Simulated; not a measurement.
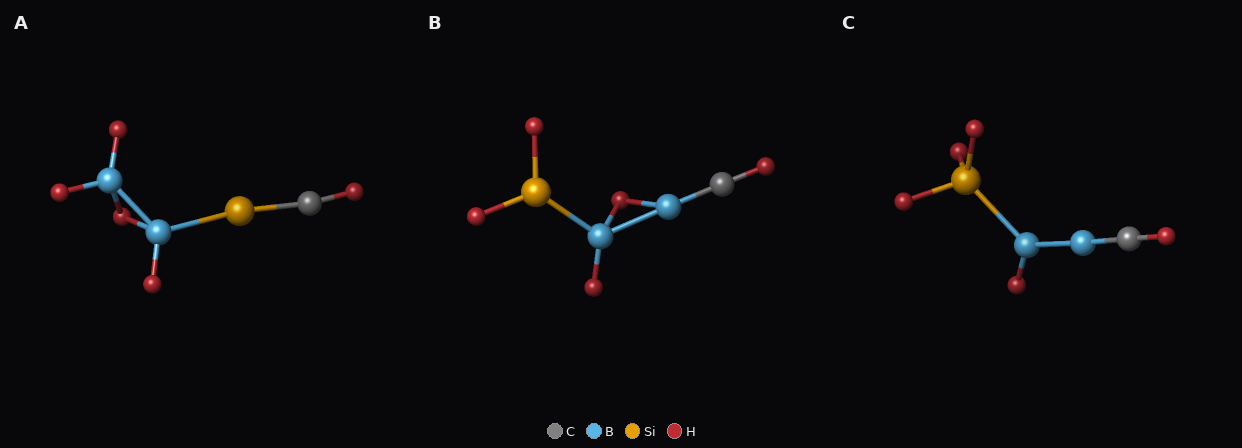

3 stationary structures of one formula. Charge −1, singlet. Geometries: PBE0-D4/def2-TZVPD. Electronic energies: RHF-CCSD(T) (frozen core)/def2-TZVPPD, without zero-point energy. No frequency run is at hand to confirm each as a minimum. Each is one conformer, not always the lowest.

**Which is lowest in energy, and by how much?**

C is lowest; A lies 0.444 eV above it, B lies 1.246 eV above it.

Run times: 3 timed runs behind this (CCSD(T)/def2-TZVPPD; inputs of 9 atoms) took 5.8 to 7.2 min of wall time each, on 2 threads of Intel Xeon Platinum 8488C. The hosts were shared, so the times are rough. The program was a development build.
